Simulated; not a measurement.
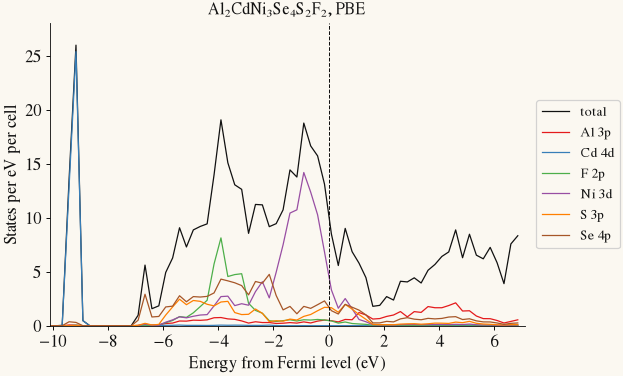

Density of states of Al₂CdNi₃Se₄S₂F₂ (interface cell), 14 atoms in the cell, cell charge −1 e. Method: DFT with PBE, PAW plane waves, spin-polarised, 3×4×2 k mesh, 420 eV cutoff. Energies are counted from the Fermi level. The partial curves are projected on Löwdin-orthogonalised atomic shells; they sum to less than the total at higher energies, where shells without a projector contribute.

It is a metal. The density of states at the Fermi level isn't well fixed here: it changes fast, and within 0.3 eV it runs from 6.2 to 15 per eV and cell. By projected weight, the states within 0.3 eV of the Fermi level are Ni 3d (50 %), Se 4p (15 %) and S 3p (15 %). Over the range shown, the centre of the Cd 4d weight lies 9.1 eV below the Fermi level, and the shell is essentially full. The tallest peak in the window is at −9.2 eV; by projected weight it is Cd 4d almost alone.

The atoms aren't at rest in this cell (largest force 4.2 eV/Å), so the relaxed material can differ. Some starting moments didn't survive the run. The cell carries a charge of -1 e on a uniform background.

The run behind this (14 atoms in its input) needed 2.2 min (wall time) on 2 threads (processor not recorded). The program was a development build.
